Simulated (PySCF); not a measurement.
**Geometry relaxation, with input and output: C₂H₆BClCs (charge +1)**

- system: C₂H₆BClCs, charge +1
- method: PBE0-D3(BJ)/def2-SVP geometry optimisation, gas phase (PySCF 2.14.0)

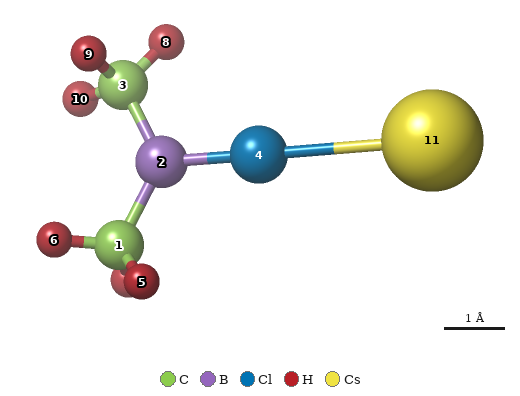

*The structure as given in the input (ball-and-stick view, seen at an oblique angle; atoms are numbered from 1 in the order of the input). Sticks mark near contacts.*

Bond lengths as drawn: B–C 1.56 Å, B–Cl 1.73 Å, Cl–Cs 3.03 Å and C–H 1.09 Å.

Input:
```
{"job": {"xc": "PBE0", "basis": "def2-SVP", "d3": "d3bj", "grid": 1, "kind": "geom"}, "charge": 1, "multiplicity": 1}
C     -1.266402    -0.460961    -0.354073
B     -0.044300     0.513524    -0.288814
C      1.292593     0.232122     0.473401
Cl    -0.185789     2.020458    -1.128899
H     -1.882302    -0.337180    -1.243243
H     -0.975104    -1.505566    -0.280478
H     -1.920342    -0.276341     0.500561
H      1.838773     1.129208     0.761824
H      1.960393    -0.342790    -0.171798
H      1.146256    -0.380836     1.359657
Cs    -0.432783     4.741962    -2.435632
```

The first line tells a small driver script what to run in PySCF; the rest is the geometry in Å.

Machine: 1 CPU thread, shared host.

Launch command:
```bash
OMP_NUM_THREADS=1 python <driver script> task.json out
```

The program's output:
```
step   0  E = -584.44045649  max force = 0.040305
step   1  E = -584.44820911  max force = 0.008278
step   2  E = -584.44847054  max force = 0.001091
step   3  E = -584.44848883  max force = 0.000326
step   4  E = -584.44850725  max force = 0.000705
step   5  E = -584.44853795  max force = 0.001666
step   6  E = -584.44863400  max force = 0.002130
step   7  E = -584.44872546  max force = 0.001141
step   8  E = -584.44883094  max force = 0.001034
step   9  E = -584.44887285  max force = 0.001111
step  10  E = -584.44882358  max force = 0.000768
step  11  E = -584.44884317  max force = 0.000411
step  12  E = -584.44885092  max force = 0.000544
step  13  E = -584.44886101  max force = 0.000690
step  14  E = -584.44887777  max force = 0.001170
step  15  E = -584.44891568  max force = 0.001301
step  16  E = -584.44899499  max force = 0.000889
step  17  E = -584.44915550  max force = 0.000571
step  18  E = -584.44915629  max force = 0.000501
step  19  E = -584.44918612  max force = 0.000517
step  20  E = -584.44922192  max force = 0.000619
step  21  E = -584.44924736  max force = 0.000831
step  22  E = -584.44926316  max force = 0.001016
step  23  E = -584.44926245  max force = 0.000648
step  24  E = -584.44925928  max force = 0.000171
step  25  E = -584.44925950  max force = 0.000081
optimisation converged
```

Trajectory as extended XYZ (Å, eV, eV/Å), 9 of the 26 frames kept, from step=0 to step=25:
```
11
Properties=species:S:1:pos:R:3:forces:R:3 step=0 energy=-15903.43487
C    -1.2664   -0.4610   -0.3541    0.4208   0.3500  -0.2664
B    -0.0443    0.5135   -0.2888    0.1934  -2.0726   1.1474
C     1.2926    0.2321    0.4734   -0.4604   0.3795  -0.1247
Cl   -0.1858    2.0205   -1.1289   -0.1127   1.0913  -0.6628
H    -1.8823   -0.3372   -1.2432   -0.2231   0.0937  -0.3208
H    -0.9751   -1.5056   -0.2805    0.2328  -0.4256   0.0885
H    -1.9203   -0.2763    0.5006   -0.2188   0.1677   0.4383
H     1.8388    1.1292    0.7618    0.1829   0.3289   0.0574
H     1.9604   -0.3428   -0.1718    0.2106  -0.2652  -0.3766
H     1.1463   -0.3808    1.3597   -0.1671  -0.3072   0.3369
Cs   -0.4328    4.7420   -2.4356   -0.0583   0.6595  -0.3173
11
Properties=species:S:1:pos:R:3:forces:R:3 step=3 energy=-15903.65344
C    -1.2522   -0.5175   -0.3359    0.0025  -0.0019  -0.0070
B    -0.0421    0.4463   -0.2612    0.0066  -0.0048   0.0167
C     1.2889    0.2218    0.4987   -0.0052  -0.0005   0.0048
Cl   -0.2081    2.0240   -1.1720   -0.0073   0.0013  -0.0150
H    -1.8772   -0.4043   -1.2320   -0.0020  -0.0040   0.0025
H    -0.9481   -1.5684   -0.2173   -0.0006   0.0039   0.0044
H    -1.8928   -0.2858    0.5378    0.0034   0.0045  -0.0030
H     1.8244    1.1374    0.7835   -0.0016  -0.0021  -0.0017
H     1.9505   -0.3433   -0.1870   -0.0020   0.0060  -0.0016
H     1.1497   -0.4235    1.3796    0.0039   0.0005  -0.0036
Cs   -0.4617    5.0453   -2.6020    0.0024  -0.0029   0.0035
11
Properties=species:S:1:pos:R:3:forces:R:3 step=6 energy=-15903.65739
C    -1.2540   -0.5758   -0.1376   -0.0980  -0.0435   0.0434
B    -0.0767    0.4101   -0.2963    0.0108   0.0349  -0.0154
C     1.3213    0.3220    0.3572    0.1096  -0.0370  -0.0091
Cl   -0.3732    1.8469   -1.3907   -0.0273   0.0357  -0.0362
H    -1.9325   -0.6346   -1.0009    0.0290  -0.0159   0.0371
H    -0.9189   -1.5807    0.1621   -0.0209   0.0213  -0.0308
H    -1.8512   -0.1863    0.7128   -0.0018  -0.0340  -0.0238
H     1.7682    1.2896    0.6310   -0.0252  -0.0458  -0.0005
H     1.9837   -0.1213   -0.4144    0.0039   0.0093   0.0421
H     1.3394   -0.3669    1.2149    0.0143   0.0504  -0.0009
Cs   -0.4754    4.9280   -2.6455    0.0057   0.0246  -0.0059
11
Properties=species:S:1:pos:R:3:forces:R:3 step=9 energy=-15903.66389
C    -1.2213   -0.6467   -0.2203    0.0497   0.0445  -0.0151
B    -0.0959    0.4167   -0.3031    0.0020  -0.0272  -0.0020
C     1.2815    0.3807    0.4113   -0.0571   0.0317  -0.0117
Cl   -0.4347    1.8692   -1.3708    0.0023  -0.0219   0.0267
H    -1.8802   -0.6930   -1.0968   -0.0165   0.0066  -0.0248
H    -0.8273   -1.6482    0.0066    0.0206  -0.0126   0.0144
H    -1.8550   -0.3659    0.6433   -0.0066   0.0062   0.0192
H     1.7141    1.3659    0.6294    0.0134   0.0247  -0.0043
H     1.9818   -0.1322   -0.2758    0.0011  -0.0175  -0.0166
H     1.2562   -0.2250    1.3288   -0.0154  -0.0265   0.0063
Cs   -0.3889    5.0127   -2.5609    0.0066  -0.0080   0.0078
11
Properties=species:S:1:pos:R:3:forces:R:3 step=12 energy=-15903.66329
C    -1.1779   -0.7091   -0.3523    0.0154  -0.0141   0.0199
B    -0.1246    0.4254   -0.3136    0.0028   0.0208  -0.0134
C     1.2082    0.4310    0.4782    0.0015  -0.0280  -0.0018
Cl   -0.5042    1.9055   -1.3158   -0.0252   0.0005  -0.0037
H    -1.8024   -0.7322   -1.2552    0.0045   0.0034  -0.0039
H    -0.7208   -1.6959   -0.1831   -0.0051  -0.0008   0.0016
H    -1.8565   -0.5389    0.5066   -0.0034   0.0064  -0.0035
H     1.6470    1.4198    0.6651   -0.0069   0.0032   0.0015
H     1.9338   -0.1450   -0.1290    0.0025   0.0058  -0.0012
H     1.1138   -0.1231    1.4250    0.0054   0.0006   0.0014
Cs   -0.1861    5.0950   -2.3343    0.0087   0.0021   0.0031
11
Properties=species:S:1:pos:R:3:forces:R:3 step=16 energy=-15903.66721
C    -1.1967   -0.7471   -0.3302   -0.0202   0.0374  -0.0218
B    -0.1676    0.4089   -0.3246    0.0457  -0.0218   0.0384
C     1.1952    0.4565    0.4168   -0.0189   0.0454   0.0128
Cl   -0.6244    1.8824   -1.2998   -0.0379   0.0128  -0.0377
H    -1.7695   -0.8350   -1.2641    0.0001  -0.0091   0.0024
H    -0.7497   -1.7159   -0.0656    0.0114  -0.0032   0.0072
H    -1.9318   -0.5099    0.4642    0.0010  -0.0138   0.0052
H     1.5462    1.4676    0.6663    0.0156  -0.0088   0.0006
H     1.9453    0.0100   -0.2641   -0.0012  -0.0155  -0.0070
H     1.1952   -0.1693    1.3216   -0.0029  -0.0188  -0.0048
Cs    0.0880    5.0842   -2.1289    0.0074  -0.0045   0.0048
11
Properties=species:S:1:pos:R:3:forces:R:3 step=19 energy=-15903.67241
C    -1.2124   -0.7657   -0.3079    0.0033  -0.0152   0.0120
B    -0.2170    0.4195   -0.3308   -0.0219   0.0182  -0.0266
C     1.1701    0.4959    0.3613    0.0125  -0.0109   0.0007
Cl   -0.7484    1.8745   -1.3012    0.0005  -0.0197   0.0128
H    -1.7435   -0.9223   -1.2581    0.0022   0.0109   0.0012
H    -0.7435   -1.7041    0.0216   -0.0038   0.0010  -0.0090
H    -1.9907   -0.5177    0.4404    0.0068   0.0011  -0.0001
H     1.4889    1.5030    0.6655   -0.0043  -0.0012  -0.0056
H     1.9081    0.1320   -0.3809   -0.0034  -0.0019   0.0058
H     1.2401   -0.1908    1.2179    0.0025   0.0162   0.0072
Cs    0.3787    5.0080   -1.9361    0.0055   0.0016   0.0015
11
Properties=species:S:1:pos:R:3:forces:R:3 step=22 energy=-15903.67451
C    -1.2149   -0.7674   -0.3110    0.0296  -0.0141  -0.0523
B    -0.2306    0.4278   -0.3413    0.0200   0.0007   0.0214
C     1.1523    0.5135    0.3609   -0.0056  -0.0096   0.0048
Cl   -0.7551    1.8692   -1.3261   -0.0236   0.0045  -0.0092
H    -1.8063   -0.8804   -1.2306   -0.0157  -0.0020   0.0112
H    -0.7109   -1.7149   -0.0701   -0.0038   0.0023   0.0117
H    -1.9365   -0.5790    0.5069   -0.0046   0.0184   0.0136
H     1.5195    1.5292    0.5619    0.0036   0.0044  -0.0069
H     1.8764    0.0277   -0.3223    0.0046   0.0021   0.0049
H     1.1787   -0.0773    1.2890   -0.0085  -0.0083   0.0001
Cs    0.4579    4.9839   -1.9256    0.0039   0.0017   0.0006
11
Properties=species:S:1:pos:R:3:forces:R:3 step=25 energy=-15903.67441
C    -1.2179   -0.7671   -0.3149   -0.0025   0.0019   0.0013
B    -0.2355    0.4285   -0.3566   -0.0007  -0.0006   0.0011
C     1.1447    0.5184    0.3509    0.0001   0.0042  -0.0034
Cl   -0.7712    1.8643   -1.3421    0.0041  -0.0012   0.0005
H    -1.8323   -0.8818   -1.2186    0.0004   0.0000  -0.0006
H    -0.7153   -1.7154   -0.0746   -0.0010   0.0000   0.0005
H    -1.9201   -0.5670    0.5185   -0.0002   0.0003  -0.0003
H     1.5214    1.5349    0.5297    0.0000  -0.0015   0.0014
H     1.8709    0.0061   -0.3099   -0.0011  -0.0020   0.0001
H     1.1533   -0.0488    1.2943   -0.0003  -0.0005   0.0001
Cs    0.5323    4.9602   -1.8852    0.0009  -0.0005  -0.0007
```

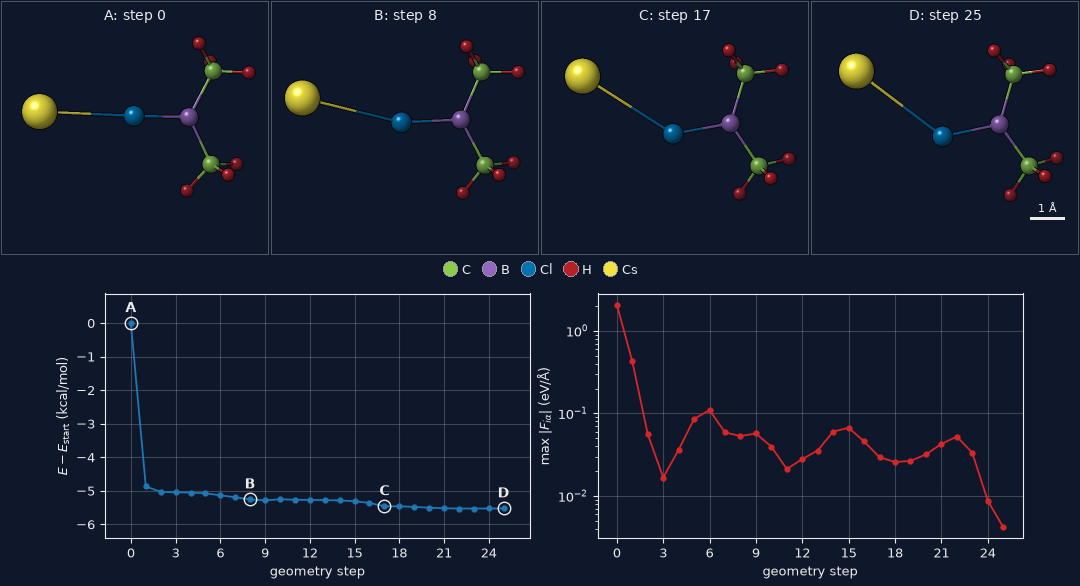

*Frames of the relaxation (ball-and-stick view, seen at a tilt) above the curves, on which the letters mark them (steps are counted from 0).*

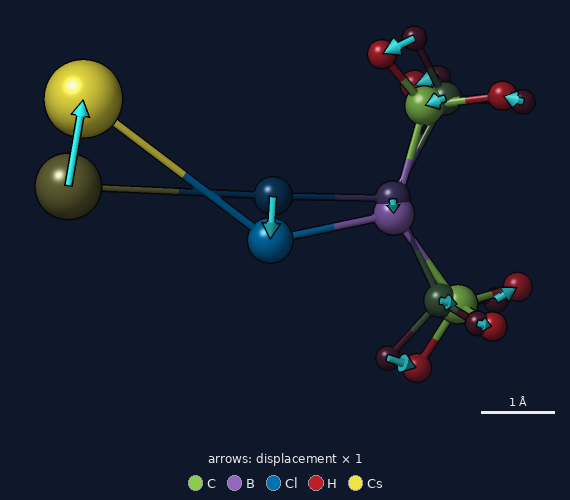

*Start (faint) and end (solid) with the displacements as teal arrows, at true length (ball-and-stick view, seen at a tilt). The two geometries are laid on each other by the best rigid fit.*

Cs11 moves most after the best rigid fit: 1.22 Å. Largest moves by element: Cs 1.22 Å, Cl 0.61 Å, H 0.52 Å, C 0.32 Å, B 0.22 Å. Among the contacts that change: Cl4–Cs11 3.029 → 3.403 Å, B2–Cl4 1.731 → 1.822 Å, C1–H7 1.092 → 1.108 Å, B2–C3 1.564 → 1.554 Å. Among the angles that change: B2–Cl4–Cs11 176.5° → 133.7°, B2–C1–H7 109.3° → 106.4°, B2–C3–H9 109.2° → 106.5°. The energy falls by 5.52 kcal/mol in 25 geometry steps. The largest force component goes from 2.1 to 0.0042 eV/Å. (Atoms are counted from 1 in the order of the input.)

Results in brief:

```json
{"quantity": "outcome", "value": "converged"}
{"quantity": "total energy", "value": "−584.449259 hartree"}
{"quantity": "point group", "value": "C1"}
{"quantity": "wall time", "value": "1.9 min"}
{"quantity": "peak memory", "value": "0.49 GiB"}
```

Hardware used: one thread of Arm Neoverse V1. The machine was shared with other jobs.
